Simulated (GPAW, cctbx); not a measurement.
# What bonds do to a routine refinement of BP

BP in the hexagonal space group P6₃mc, with a = 3.207 Å and c = 5.300 Å. X-ray intensities were simulated from a PBE density from GPAW (a 550 eV cutoff and 7 × 7 × 4 k-points), with known thermal motion and noise (60,000 counts for the strongest reflection, and 0.5 % on top), and then refined in cctbx with spherical atoms, as is usual. The goodness of fit tells how far the misfit exceeds the noise, for three ranges of the data; d is the spacing of the reflecting planes.

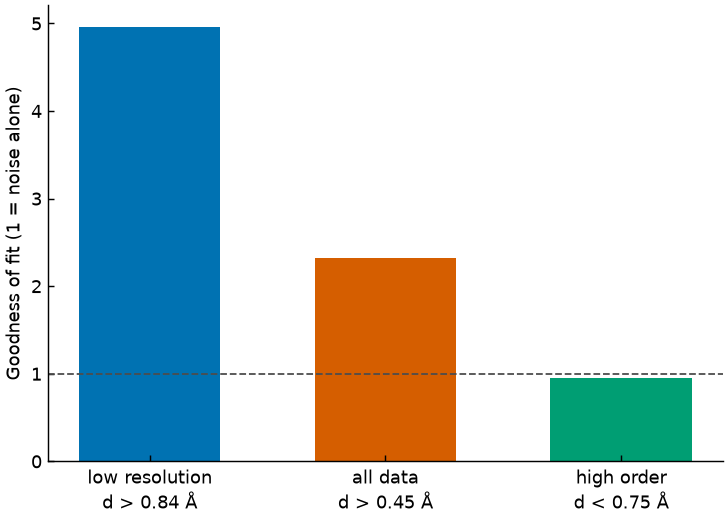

With the low-resolution data alone the goodness of fit is 5.0, with the high-order data 0.9. The shared and shifted outer electrons show at low angles; at high angles the cores do nearly all of the scattering, and they stay spherical. In all three fits the displacement parameters stay within 5 % or three standard uncertainties of the true ones.

This is not the usual form of BP, which has the space group F4̄3m.

Measured cost of the runs behind these results (BP), on shared hosts:

| program | run | level | atoms | k-mesh | cutoff | hardware | runs | wall time |
| --- | --- | --- | --- | --- | --- | --- | --- | --- |
| GPAW | SCF and density | PBE | 4 | 7×7×4 | 550 eV | 4 MPI ranks of Arm Neoverse N1 | 1 | 9.4 s |
| cctbx | simulated reflections | – | – | – | – | 1 thread of Arm Neoverse N1 | 1 | 0.42 s |
| cctbx | refinement | – | – | – | – | 1 thread of Arm Neoverse N1 | 3 | 0.52 to 0.54 s each |

Each time is that of one step. Some steps read the files of earlier runs, which need not all be listed here.
